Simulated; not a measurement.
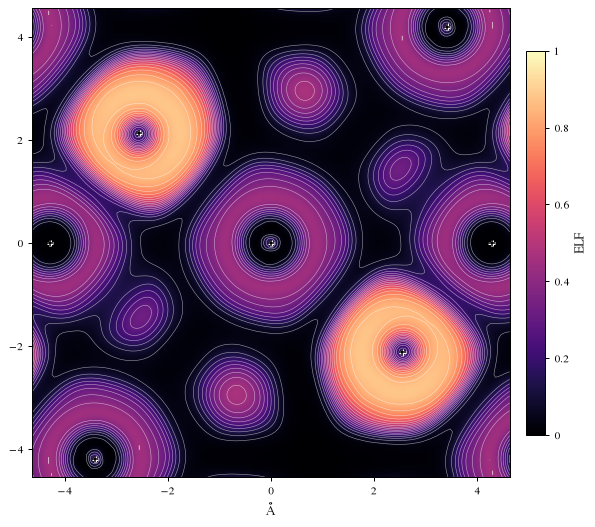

The ELF on a plane through atoms (crosses mark nuclei in the plane).

Level of theory: DFT, r2SCAN+rVV10, plane waves, PAW.

Candidates:
A. Y2Sb4W, a = 3.64 Å, b = 3.74 Å, c = 25.40 Å, α = 90.00°, β = 90.00°, γ = 90.00°. Space group Immm; a cell that goes back to a database of computed crystals (as listed there, or changed since), not necessarily the ambient phase; started from the Mn2B4Mo-71 prototype, which need not be the ambient phase.
B. CuSbF6, a = 3.45 Å, b = 3.45 Å, c = 6.58 Å, α = 90.00°, β = 90.00°, γ = 90.00°. Space group P4/mmm; a cell that goes back to a database of computed crystals (as listed there, or changed since), not necessarily the ambient phase; started from the TaNbAl6-123 prototype, which need not be the ambient phase; computed without spin polarisation.
C. Tl2PbCl4, a = 7.65 Å, b = 7.65 Å, c = 3.87 Å, α = 90.00°, β = 90.00°, γ = 90.00°. Space group P4/mmm; a cell that goes back to a database of computed crystals (as listed there, or changed since), not necessarily the ambient phase; started from the K2PdCl4-123 prototype, which need not be the ambient phase.

> Which candidate gave the map?

Candidate C: Tl2PbCl4 on the (111) plane of the conventional cell, which holds Tl, Pb and Cl. Pb–Cl (2.74 Å): the ELF peaks at about 0.85 in the valence shell of Cl, 0.8 Å from its nucleus, and drops to about 0.20 between the two atoms. Tl–Cl (3.33 Å): the ELF is about 0.05 at the midpoint: no localised pair shows between them.

Timing: 3 timed runs behind this (r2SCAN+rVV10 relaxation; inputs of 7 to 8 atoms) needed 37 s to 2.5 min of wall time each, on 4 threads of AMD EPYC 7R43 (Zen 3) or Intel Xeon 6975P-C (Granite Rapids). Launch command: `dft run input.yaml --threads 4 --pin off --max-ram 4608MiB --backend cpu --events-out ev --progress --plain --runs-dir out`. The hosts were shared with other jobs. The program was a development build.
